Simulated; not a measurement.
## Run report: AlNH3Cl, molecular dynamics (part 1 of 2)

The run: molecular dynamics of AlNH3Cl. Method and program: RKS PBE-D4/def2-SVP.

It belongs to a series of runs on one base structure; here: dynamics from the start. Figures and captions count atoms from 1; the log counts them from 0 in places.

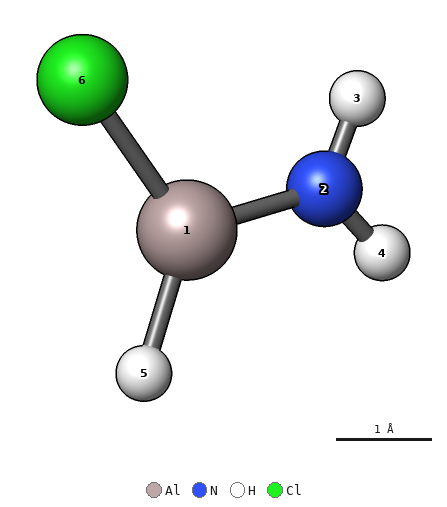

**Figure 1.** The input geometry (ball-and-stick view, seen at a tilt; atoms are numbered from 1 in the order of the input). Sticks mark near contacts. Bond lengths as drawn: Al–Cl 2.12 Å, Al–H 1.58 Å, Al–N 1.77 Å and H–N 1.02 Å.

## Input
```yaml
crystal:
  periodic: [false, false, false]
  atoms:
    - { symbol: Al, position_ang: [0.000469, 0.012024, 0.03983] }
    - { symbol: "N", position_ang: [-0.023603, -0.001636, 1.814612] }
    - { symbol: H, position_ang: [-0.863968, -0.063722, 2.393917] }
    - { symbol: H, position_ang: [0.809289, 0.052043, 2.405556] }
    - { symbol: H, position_ang: [1.361425, 0.111991, -0.765611] }
    - { symbol: Cl, position_ang: [-1.863813, -0.110699, -0.963304] }
basis:
  gaussian: { orbitals: def2-SVP }
hamiltonian:
  xc: pbe
  dispersion: d4
md:
  timestep: 1.0
  n_steps: 166
  ensemble: nve
  temperature: 700.0
  initial_velocities: maxwell_boltzmann
  seed: 697407
  masses: [{ species: H, mass: 10.0 }]
```

Command:
```bash
dft run input.yaml --threads 1 --pin off --max-ram 2048MiB --backend cpu --events-out ev --progress --plain --runs-dir out
```

## Output
```
Engine: dft, x86_64-unknown-linux-gnu
Functional definition: PBE
  parameter kappa = 0.804
  parameter beta = 0.06672455060314922
  exchange = pbe_x(kappa = kappa, mu = beta*pi^2/3)
  correlation = pbe_c(beta = beta)
734 factors; their error is unknown
mean field evaluation 1: about -20634.3322 eV, gradient 6.5e1 eV
mean field evaluation 2: about -20586.7845 eV, gradient 1.3e2 eV
mean field evaluation 4: about -20642.9933 eV, gradient 8.9e0 eV
mean field evaluation 8: about -20643.2065 eV, gradient 1.2e-1 eV
mean field evaluation 16: about -20643.1649 eV, gradient 6.7e-5 eV
mean field -20643.16491490 eV, -758.6223181830 hartree, gradient 6.7e-5 eV, S^2 0.000000; 0 other end points of the search recorded, 0 dependent functions left out
the calculation of the forces begins
reference -20643.16494982 eV, -758.6223194661 hartree; 20, 20 occupied and 45, 45 virtual orbitals, 734 factors
md step     0: t =     0.00 fs  T =   700.0 K  F+E_penalty+E_count = -20643.26268924 eV  E_kin = 0.361928 eV  conserved = -20642.90076124 eV  (25 SCF iters)
these checks for a lower state are left out or cut short: starts, cluster_reference, orbital_swaps, neighbouring_geometries, increment
734 factors; their error is unknown
mean field -20643.16061558 eV, -758.6221601856 hartree, gradient 1.9e-5 eV, S^2 0.000000; 0 other end points of the search recorded, 0 dependent functions left out
the calculation of the forces begins
reference -20643.16065053 eV, -758.6221614702 hartree; 20, 20 occupied and 45, 45 virtual orbitals, 734 factors
md step     1: t =     1.00 fs  T =   692.0 K  F+E_penalty+E_count = -20643.25850250 eV  E_kin = 0.357778 eV  conserved = -20642.90072430 eV  (27 SCF iters)
[... from here on the SCF iterations and repeated set-up lines of each step are left out, up to the last step ...]
md step     2: t =     2.00 fs  T =   669.6 K  F+E_penalty+E_count = -20643.24678371 eV  E_kin = 0.346189 eV  conserved = -20642.90059442 eV  (27 SCF iters)
md step     3: t =     3.00 fs  T =   636.7 K  F+E_penalty+E_count = -20643.22963234 eV  E_kin = 0.329222 eV  conserved = -20642.90041066 eV  (27 SCF iters)
md step     4: t =     4.00 fs  T =   599.1 K  F+E_penalty+E_count = -20643.20999977 eV  E_kin = 0.309781 eV  conserved = -20642.90021830 eV  (27 SCF iters)
md step     5: t =     5.00 fs  T =   562.6 K  F+E_penalty+E_count = -20643.19097066 eV  E_kin = 0.290912 eV  conserved = -20642.90005888 eV  (27 SCF iters)
md step     6: t =     6.00 fs  T =   532.1 K  F+E_penalty+E_count = -20643.17509543 eV  E_kin = 0.275131 eV  conserved = -20642.89996457 eV  (27 SCF iters)
md step     7: t =     7.00 fs  T =   510.4 K  F+E_penalty+E_count = -20643.16387402 eV  E_kin = 0.263920 eV  conserved = -20642.89995433 eV  (27 SCF iters)
md step     8: t =     8.00 fs  T =   497.9 K  F+E_penalty+E_count = -20643.15745651 eV  E_kin = 0.257426 eV  conserved = -20642.90003089 eV  (27 SCF iters)
md step     9: t =     9.00 fs  T =   492.1 K  F+E_penalty+E_count = -20643.15461300 eV  E_kin = 0.254435 eV  conserved = -20642.90017752 eV  (26 SCF iters)
md step    10: t =    10.00 fs  T =   488.7 K  F+E_penalty+E_count = -20643.15301524 eV  E_kin = 0.252658 eV  conserved = -20642.90035735 eV  (27 SCF iters)
md step    11: t =    11.00 fs  T =   482.2 K  F+E_penalty+E_count = -20643.14983619 eV  E_kin = 0.249319 eV  conserved = -20642.90051687 eV  (27 SCF iters)
md step    12: t =    12.00 fs  T =   468.1 K  F+E_penalty+E_count = -20643.14259842 eV  E_kin = 0.242001 eV  conserved = -20642.90059718 eV  (27 SCF iters)
md step    13: t =    13.00 fs  T =   443.9 K  F+E_penalty+E_count = -20643.13008162 eV  E_kin = 0.229526 eV  conserved = -20642.90055534 eV  (26 SCF iters)
md step    14: t =    14.00 fs  T =   411.1 K  F+E_penalty+E_count = -20643.11296572 eV  E_kin = 0.212577 eV  conserved = -20642.90038825 eV  (27 SCF iters)
md step    15: t =    15.00 fs  T =   374.6 K  F+E_penalty+E_count = -20643.09384512 eV  E_kin = 0.193697 eV  conserved = -20642.90014781 eV  (27 SCF iters)
md step    16: t =    16.00 fs  T =   341.3 K  F+E_penalty+E_count = -20643.07640927 eV  E_kin = 0.176480 eV  conserved = -20642.89992934 eV  (27 SCF iters)
md step    17: t =    17.00 fs  T =   317.5 K  F+E_penalty+E_count = -20643.06398972 eV  E_kin = 0.164161 eV  conserved = -20642.89982861 eV  (27 SCF iters)
md step    18: t =    18.00 fs  T =   306.0 K  F+E_penalty+E_count = -20643.05812089 eV  E_kin = 0.158232 eV  conserved = -20642.89988911 eV  (26 SCF iters)
md step    19: t =    19.00 fs  T =   305.2 K  F+E_penalty+E_count = -20643.05788392 eV  E_kin = 0.157806 eV  conserved = -20642.90007773 eV  (27 SCF iters)
md step    20: t =    20.00 fs  T =   309.6 K  F+E_penalty+E_count = -20643.06039146 eV  E_kin = 0.160085 eV  conserved = -20642.90030682 eV  (27 SCF iters)
md step    21: t =    21.00 fs  T =   312.6 K  F+E_penalty+E_count = -20643.06209682 eV  E_kin = 0.161613 eV  conserved = -20642.90048431 eV  (27 SCF iters)
md step    22: t =    22.00 fs  T =   308.8 K  F+E_penalty+E_count = -20643.06019342 eV  E_kin = 0.159637 eV  conserved = -20642.90055608 eV  (27 SCF iters)
md step    23: t =    23.00 fs  T =   295.8 K  F+E_penalty+E_count = -20643.05347155 eV  E_kin = 0.152954 eV  conserved = -20642.90051766 eV  (27 SCF iters)
md step    24: t =    24.00 fs  T =   274.7 K  F+E_penalty+E_count = -20643.04243074 eV  E_kin = 0.142030 eV  conserved = -20642.90040024 eV  (27 SCF iters)
md step    25: t =    25.00 fs  T =   248.7 K  F+E_penalty+E_count = -20643.02883096 eV  E_kin = 0.128582 eV  conserved = -20642.90024869 eV  (27 SCF iters)
md step    26: t =    26.00 fs  T =   222.2 K  F+E_penalty+E_count = -20643.01501147 eV  E_kin = 0.114908 eV  conserved = -20642.90010345 eV  (27 SCF iters)
md step    27: t =    27.00 fs  T =   199.7 K  F+E_penalty+E_count = -20643.00325277 eV  E_kin = 0.103260 eV  conserved = -20642.89999235 eV  (27 SCF iters)
md step    28: t =    28.00 fs  T =   184.5 K  F+E_penalty+E_count = -20642.99532106 eV  E_kin = 0.095391 eV  conserved = -20642.89992985 eV  (27 SCF iters)
md step    29: t =    29.00 fs  T =   178.5 K  F+E_penalty+E_count = -20642.99221876 eV  E_kin = 0.092299 eV  conserved = -20642.89992022 eV  (28 SCF iters)
md step    30: t =    30.00 fs  T =   182.1 K  F+E_penalty+E_count = -20642.99410232 eV  E_kin = 0.094141 eV  conserved = -20642.89996087 eV  (28 SCF iters)
md step    31: t =    31.00 fs  T =   193.9 K  F+E_penalty+E_count = -20643.00031764 eV  E_kin = 0.100273 eV  conserved = -20642.90004461 eV  (27 SCF iters)
md step    32: t =    32.00 fs  T =   211.5 K  F+E_penalty+E_count = -20643.00952096 eV  E_kin = 0.109361 eV  conserved = -20642.90015962 eV  (27 SCF iters)
md step    33: t =    33.00 fs  T =   231.3 K  F+E_penalty+E_count = -20643.01988120 eV  E_kin = 0.119593 eV  conserved = -20642.90028830 eV  (27 SCF iters)
md step    34: t =    34.00 fs  T =   249.4 K  F+E_penalty+E_count = -20643.02937596 eV  E_kin = 0.128970 eV  conserved = -20642.90040641 eV  (27 SCF iters)
md step    35: t =    35.00 fs  T =   262.5 K  F+E_penalty+E_count = -20643.03618507 eV  E_kin = 0.135700 eV  conserved = -20642.90048514 eV  (27 SCF iters)
md step    36: t =    36.00 fs  T =   268.2 K  F+E_penalty+E_count = -20643.03914243 eV  E_kin = 0.138644 eV  conserved = -20642.90049799 eV  (27 SCF iters)
md step    37: t =    37.00 fs  T =   266.3 K  F+E_penalty+E_count = -20643.03813465 eV  E_kin = 0.137703 eV  conserved = -20642.90043201 eV  (27 SCF iters)
md step    38: t =    38.00 fs  T =   259.1 K  F+E_penalty+E_count = -20643.03426973 eV  E_kin = 0.133969 eV  conserved = -20642.90030085 eV  (27 SCF iters)
md step    39: t =    39.00 fs  T =   250.4 K  F+E_penalty+E_count = -20643.02963741 eV  E_kin = 0.129489 eV  conserved = -20642.90014829 eV  (26 SCF iters)
md step    40: t =    40.00 fs  T =   244.8 K  F+E_penalty+E_count = -20643.02662100 eV  E_kin = 0.126586 eV  conserved = -20642.90003475 eV  (27 SCF iters)
md step    41: t =    41.00 fs  T =   245.6 K  F+E_penalty+E_count = -20643.02697271 eV  E_kin = 0.126964 eV  conserved = -20642.90000905 eV  (27 SCF iters)
md step    42: t =    42.00 fs  T =   253.4 K  F+E_penalty+E_count = -20643.03108212 eV  E_kin = 0.131002 eV  conserved = -20642.90008004 eV  (27 SCF iters)
md step    43: t =    43.00 fs  T =   266.2 K  F+E_penalty+E_count = -20643.03784844 eV  E_kin = 0.137638 eV  conserved = -20642.90021018 eV  (27 SCF iters)
md step    44: t =    44.00 fs  T =   280.3 K  F+E_penalty+E_count = -20643.04524311 eV  E_kin = 0.144905 eV  conserved = -20642.90033829 eV  (27 SCF iters)
md step    45: t =    45.00 fs  T =   291.7 K  F+E_penalty+E_count = -20643.05123188 eV  E_kin = 0.150817 eV  conserved = -20642.90041461 eV  (27 SCF iters)
md step    46: t =    46.00 fs  T =   298.1 K  F+E_penalty+E_count = -20643.05454045 eV  E_kin = 0.154117 eV  conserved = -20642.90042365 eV  (27 SCF iters)
md step    47: t =    47.00 fs  T =   298.9 K  F+E_penalty+E_count = -20643.05492089 eV  E_kin = 0.154539 eV  conserved = -20642.90038196 eV  (27 SCF iters)
md step    48: t =    48.00 fs  T =   295.2 K  F+E_penalty+E_count = -20643.05293619 eV  E_kin = 0.152618 eV  conserved = -20642.90031843 eV  (27 SCF iters)
md step    49: t =    49.00 fs  T =   288.7 K  F+E_penalty+E_count = -20643.04954233 eV  E_kin = 0.149288 eV  conserved = -20642.90025432 eV  (27 SCF iters)
md step    50: t =    50.00 fs  T =   281.5 K  F+E_penalty+E_count = -20643.04575922 eV  E_kin = 0.145563 eV  conserved = -20642.90019641 eV  (27 SCF iters)
md step    51: t =    51.00 fs  T =   275.4 K  F+E_penalty+E_count = -20643.04254407 eV  E_kin = 0.142401 eV  conserved = -20642.90014273 eV  (27 SCF iters)
md step    52: t =    52.00 fs  T =   272.1 K  F+E_penalty+E_count = -20643.04079275 eV  E_kin = 0.140700 eV  conserved = -20642.90009305 eV  (27 SCF iters)
md step    53: t =    53.00 fs  T =   273.2 K  F+E_penalty+E_count = -20643.04132319 eV  E_kin = 0.141268 eV  conserved = -20642.90005485 eV  (27 SCF iters)
md step    54: t =    54.00 fs  T =   279.9 K  F+E_penalty+E_count = -20643.04475355 eV  E_kin = 0.144712 eV  conserved = -20642.90004153 eV  (28 SCF iters)
md step    55: t =    55.00 fs  T =   292.5 K  F+E_penalty+E_count = -20643.05129950 eV  E_kin = 0.151234 eV  conserved = -20642.90006520 eV  (28 SCF iters)
md step    56: t =    56.00 fs  T =   310.4 K  F+E_penalty+E_count = -20643.06059621 eV  E_kin = 0.160467 eV  conserved = -20642.90012879 eV  (28 SCF iters)
md step    57: t =    57.00 fs  T =   331.6 K  F+E_penalty+E_count = -20643.07166119 eV  E_kin = 0.171439 eV  conserved = -20642.90022179 eV  (28 SCF iters)
md step    58: t =    58.00 fs  T =   353.4 K  F+E_penalty+E_count = -20643.08306007 eV  E_kin = 0.182738 eV  conserved = -20642.90032213 eV  (26 SCF iters)
md step    59: t =    59.00 fs  T =   373.0 K  F+E_penalty+E_count = -20643.09324728 eV  E_kin = 0.192844 eV  conserved = -20642.90040296 eV  (28 SCF iters)
md step    60: t =    60.00 fs  T =   387.8 K  F+E_penalty+E_count = -20643.10097120 eV  E_kin = 0.200527 eV  conserved = -20642.90044386 eV  (28 SCF iters)
md step    61: t =    61.00 fs  T =   396.8 K  F+E_penalty+E_count = -20643.10558491 eV  E_kin = 0.205146 eV  conserved = -20642.90043921 eV  (28 SCF iters)
md step    62: t =    62.00 fs  T =   399.8 K  F+E_penalty+E_count = -20643.10713541 eV  E_kin = 0.206736 eV  conserved = -20642.90039972 eV  (28 SCF iters)
md step    63: t =    63.00 fs  T =   398.2 K  F+E_penalty+E_count = -20643.10620547 eV  E_kin = 0.205859 eV  conserved = -20642.90034598 eV  (28 SCF iters)
md step    64: t =    64.00 fs  T =   393.2 K  F+E_penalty+E_count = -20643.10360960 eV  E_kin = 0.203313 eV  conserved = -20642.90029640 eV  (28 SCF iters)
md step    65: t =    65.00 fs  T =   386.5 K  F+E_penalty+E_count = -20643.10011728 eV  E_kin = 0.199858 eV  conserved = -20642.90025898 eV  (28 SCF iters)
md step    66: t =    66.00 fs  T =   379.3 K  F+E_penalty+E_count = -20643.09632470 eV  E_kin = 0.196092 eV  conserved = -20642.90023247 eV  (27 SCF iters)
md step    67: t =    67.00 fs  T =   372.2 K  F+E_penalty+E_count = -20643.09265779 eV  E_kin = 0.192443 eV  conserved = -20642.90021526 eV  (27 SCF iters)
md step    68: t =    68.00 fs  T =   365.9 K  F+E_penalty+E_count = -20643.08938509 eV  E_kin = 0.189173 eV  conserved = -20642.90021204 eV  (27 SCF iters)
md step    69: t =    69.00 fs  T =   360.4 K  F+E_penalty+E_count = -20643.08654884 eV  E_kin = 0.186318 eV  conserved = -20642.90023083 eV  (27 SCF iters)
md step    70: t =    70.00 fs  T =   355.1 K  F+E_penalty+E_count = -20643.08385544 eV  E_kin = 0.183582 eV  conserved = -20642.90027311 eV  (27 SCF iters)
md step    71: t =    71.00 fs  T =   348.8 K  F+E_penalty+E_count = -20643.08066332 eV  E_kin = 0.180336 eV  conserved = -20642.90032699 eV  (28 SCF iters)
md step    72: t =    72.00 fs  T =   340.0 K  F+E_penalty+E_count = -20643.07616778 eV  E_kin = 0.175798 eV  conserved = -20642.90036990 eV  (28 SCF iters)
md step    73: t =    73.00 fs  T =   327.6 K  F+E_penalty+E_count = -20643.06974439 eV  E_kin = 0.169366 eV  conserved = -20642.90037889 eV  (28 SCF iters)
md step    74: t =    74.00 fs  T =   311.3 K  F+E_penalty+E_count = -20643.06129666 eV  E_kin = 0.160955 eV  conserved = -20642.90034158 eV  (28 SCF iters)
md step    75: t =    75.00 fs  T =   292.4 K  F+E_penalty+E_count = -20643.05144333 eV  E_kin = 0.151182 eV  conserved = -20642.90026152 eV  (28 SCF iters)
md step    76: t =    76.00 fs  T =   273.3 K  F+E_penalty+E_count = -20643.04146424 eV  E_kin = 0.141308 eV  conserved = -20642.90015623 eV  (28 SCF iters)
md step    77: t =    77.00 fs  T =   257.2 K  F+E_penalty+E_count = -20643.03303023 eV  E_kin = 0.132979 eV  conserved = -20642.90005074 eV  (26 SCF iters)
md step    78: t =    78.00 fs  T =   247.3 K  F+E_penalty+E_count = -20643.02781194 eV  E_kin = 0.127842 eV  conserved = -20642.89997039 eV  (27 SCF iters)
md step    79: t =    79.00 fs  T =   245.9 K  F+E_penalty+E_count = -20643.02707946 eV  E_kin = 0.127144 eV  conserved = -20642.89993497 eV  (27 SCF iters)
md step    80: t =    80.00 fs  T =   254.2 K  F+E_penalty+E_count = -20643.03138807 eV  E_kin = 0.131433 eV  conserved = -20642.89995473 eV  (27 SCF iters)
md step    81: t =    81.00 fs  T =   271.5 K  F+E_penalty+E_count = -20643.04041550 eV  E_kin = 0.140387 eV  conserved = -20642.90002837 eV  (26 SCF iters)
md step    82: t =    82.00 fs  T =   295.6 K  F+E_penalty+E_count = -20643.05298425 eV  E_kin = 0.152841 eV  conserved = -20642.90014293 eV  (27 SCF iters)
md step    83: t =    83.00 fs  T =   323.0 K  F+E_penalty+E_count = -20643.06727104 eV  E_kin = 0.166995 eV  conserved = -20642.90027565 eV  (27 SCF iters)
md step    84: t =    84.00 fs  T =   349.6 K  F+E_penalty+E_count = -20643.08117212 eV  E_kin = 0.180775 eV  conserved = -20642.90039747 eV  (28 SCF iters)
md step    85: t =    85.00 fs  T =   371.9 K  F+E_penalty+E_count = -20643.09276230 eV  E_kin = 0.192283 eV  conserved = -20642.90047938 eV  (28 SCF iters)
md step    86: t =    86.00 fs  T =   387.3 K  F+E_penalty+E_count = -20643.10075444 eV  E_kin = 0.200256 eV  conserved = -20642.90049840 eV  (28 SCF iters)
md step    87: t =    87.00 fs  T =   395.3 K  F+E_penalty+E_count = -20643.10485488 eV  E_kin = 0.204410 eV  conserved = -20642.90044472 eV  (28 SCF iters)
md step    88: t =    88.00 fs  T =   397.6 K  F+E_penalty+E_count = -20643.10590546 eV  E_kin = 0.205578 eV  conserved = -20642.90032778 eV  (27 SCF iters)
md step    89: t =    89.00 fs  T =   397.5 K  F+E_penalty+E_count = -20643.10572016 eV  E_kin = 0.205540 eV  conserved = -20642.90017969 eV  (27 SCF iters)
md step    90: t =    90.00 fs  T =   399.4 K  F+E_penalty+E_count = -20643.10657585 eV  E_kin = 0.206525 eV  conserved = -20642.90005093 eV  (27 SCF iters)
md step    91: t =    91.00 fs  T =   407.0 K  F+E_penalty+E_count = -20643.11043332 eV  E_kin = 0.210439 eV  conserved = -20642.89999436 eV  (27 SCF iters)
md step    92: t =    92.00 fs  T =   421.8 K  F+E_penalty+E_count = -20643.11813362 eV  E_kin = 0.218092 eV  conserved = -20642.90004182 eV  (27 SCF iters)
md step    93: t =    93.00 fs  T =   442.4 K  F+E_penalty+E_count = -20643.12892884 eV  E_kin = 0.228745 eV  conserved = -20642.90018369 eV  (27 SCF iters)
md step    94: t =    94.00 fs  T =   464.7 K  F+E_penalty+E_count = -20643.14063654 eV  E_kin = 0.240267 eV  conserved = -20642.90036946 eV  (26 SCF iters)
md step    95: t =    95.00 fs  T =   483.3 K  F+E_penalty+E_count = -20643.15040838 eV  E_kin = 0.249878 eV  conserved = -20642.90053046 eV  (27 SCF iters)
md step    96: t =    96.00 fs  T =   493.5 K  F+E_penalty+E_count = -20643.15577282 eV  E_kin = 0.255161 eV  conserved = -20642.90061184 eV  (27 SCF iters)
md step    97: t =    97.00 fs  T =   493.0 K  F+E_penalty+E_count = -20643.15547737 eV  E_kin = 0.254884 eV  conserved = -20642.90059386 eV  (27 SCF iters)
md step    98: t =    98.00 fs  T =   482.2 K  F+E_penalty+E_count = -20643.14980456 eV  E_kin = 0.249311 eV  conserved = -20642.90049382 eV  (27 SCF iters)
md step    99: t =    99.00 fs  T =   464.1 K  F+E_penalty+E_count = -20643.14032226 eV  E_kin = 0.239970 eV  conserved = -20642.90035232 eV  (27 SCF iters)
md step   100: t =   100.00 fs  T =   443.0 K  F+E_penalty+E_count = -20643.12926447 eV  E_kin = 0.229050 eV  conserved = -20642.90021497 eV  (27 SCF iters)
md step   101: t =   101.00 fs  T =   423.0 K  F+E_penalty+E_count = -20643.11882132 eV  E_kin = 0.218704 eV  conserved = -20642.90011748 eV  (27 SCF iters)
md step   102: t =   102.00 fs  T =   407.1 K  F+E_penalty+E_count = -20643.11057018 eV  E_kin = 0.210492 eV  conserved = -20642.90007812 eV  (27 SCF iters)
md step   103: t =   103.00 fs  T =   396.6 K  F+E_penalty+E_count = -20643.10517207 eV  E_kin = 0.205075 eV  conserved = -20642.90009737 eV  (27 SCF iters)
md step   104: t =   104.00 fs  T =   391.0 K  F+E_penalty+E_count = -20643.10234813 eV  E_kin = 0.202187 eV  conserved = -20642.90016160 eV  (27 SCF iters)
md step   105: t =   105.00 fs  T =   388.4 K  F+E_penalty+E_count = -20643.10107809 eV  E_kin = 0.200828 eV  conserved = -20642.90025010 eV  (27 SCF iters)
md step   106: t =   106.00 fs  T =   386.0 K  F+E_penalty+E_count = -20643.09992351 eV  E_kin = 0.199583 eV  conserved = -20642.90034064 eV  (27 SCF iters)
md step   107: t =   107.00 fs  T =   381.0 K  F+E_penalty+E_count = -20643.09738356 eV  E_kin = 0.196970 eV  conserved = -20642.90041381 eV  (27 SCF iters)
md step   108: t =   108.00 fs  T =   370.9 K  F+E_penalty+E_count = -20643.09221247 eV  E_kin = 0.191757 eV  conserved = -20642.90045534 eV  (27 SCF iters)
md step   109: t =   109.00 fs  T =   354.3 K  F+E_penalty+E_count = -20643.08366044 eV  E_kin = 0.183204 eV  conserved = -20642.90045645 eV  (27 SCF iters)
md step   110: t =   110.00 fs  T =   331.1 K  F+E_penalty+E_count = -20643.07162652 eV  E_kin = 0.171213 eV  conserved = -20642.90041351 eV  (27 SCF iters)
md step   111: t =   111.00 fs  T =   302.5 K  F+E_penalty+E_count = -20643.05672343 eV  E_kin = 0.156395 eV  conserved = -20642.90032882 eV  (27 SCF iters)
md step   112: t =   112.00 fs  T =   270.8 K  F+E_penalty+E_count = -20643.04024491 eV  E_kin = 0.140033 eV  conserved = -20642.90021156 eV  (27 SCF iters)
md step   113: t =   113.00 fs  T =   239.7 K  F+E_penalty+E_count = -20643.02401435 eV  E_kin = 0.123935 eV  conserved = -20642.90007982 eV  (27 SCF iters)
md step   114: t =   114.00 fs  T =   213.0 K  F+E_penalty+E_count = -20643.01009131 eV  E_kin = 0.110131 eV  conserved = -20642.89996007 eV  (27 SCF iters)
md step   115: t =   115.00 fs  T =   194.3 K  F+E_penalty+E_count = -20643.00034996 eV  E_kin = 0.100468 eV  conserved = -20642.89988196 eV  (28 SCF iters)
md step   116: t =   116.00 fs  T =   186.0 K  F+E_penalty+E_count = -20642.99601393 eV  E_kin = 0.096145 eV  conserved = -20642.89986858 eV  (28 SCF iters)
md step   117: t =   117.00 fs  T =   188.3 K  F+E_penalty+E_count = -20642.99729629 eV  E_kin = 0.097370 eV  conserved = -20642.89992663 eV  (27 SCF iters)
md step   118: t =   118.00 fs  T =   199.7 K  F+E_penalty+E_count = -20643.00329511 eV  E_kin = 0.103253 eV  conserved = -20642.90004208 eV  (28 SCF iters)
md step   119: t =   119.00 fs  T =   216.7 K  F+E_penalty+E_count = -20643.01221032 eV  E_kin = 0.112026 eV  conserved = -20642.90018408 eV  (28 SCF iters)
md step   120: t =   120.00 fs  T =   235.0 K  F+E_penalty+E_count = -20643.02181850 eV  E_kin = 0.121502 eV  conserved = -20642.90031644 eV  (28 SCF iters)
md step   121: t =   121.00 fs  T =   250.7 K  F+E_penalty+E_count = -20643.03003807 eV  E_kin = 0.129629 eV  conserved = -20642.90040902 eV  (28 SCF iters)
```

The PBE-D4/def2-SVP dynamics run behind this (6 atoms in its input) took 5 min on one thread of Intel Xeon Platinum 8259CL (Skylake/Cascade Lake), with a peak memory of 0.13 GiB. The host was shared, and the program was a development build.
